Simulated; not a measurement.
For Es⁺ in [Rn] 5f11 7s1, the spin moment of the 5f shell is fixed at a series of values. All numbers are computed, not measured: scalar-relativistic Kohn-Sham, PBE, spin-polarised, spherical densities, point nucleus (the in-house radial solver). Wanted, and plotted below: the energy and the exchange splitting.

The energy falls with the moment, to −1.27 eV at M = 3 μB, the largest moment run, in line with Hund's first rule (at fractional spins the functional's fractional-spin error adds to the fall). A fit E = −I M²/4 gives an exchange integral I of about 0.56 eV, and the exchange splitting grows nearly in proportion to M, to 1.69 eV (0.56 eV per μB).

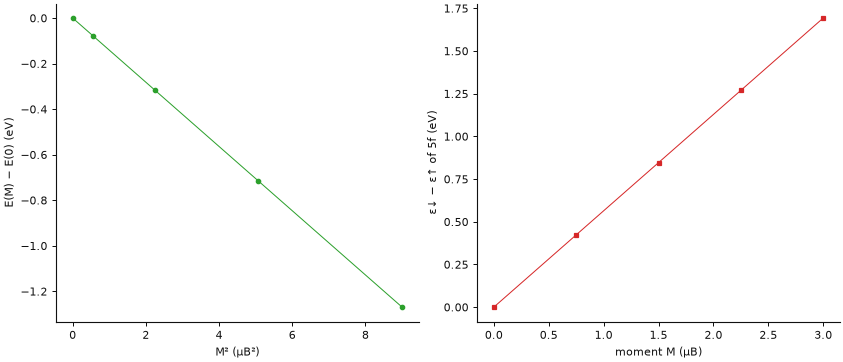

Run times: 5 timed runs behind this took 0.38 s of wall time each, on one thread (processor not recorded).
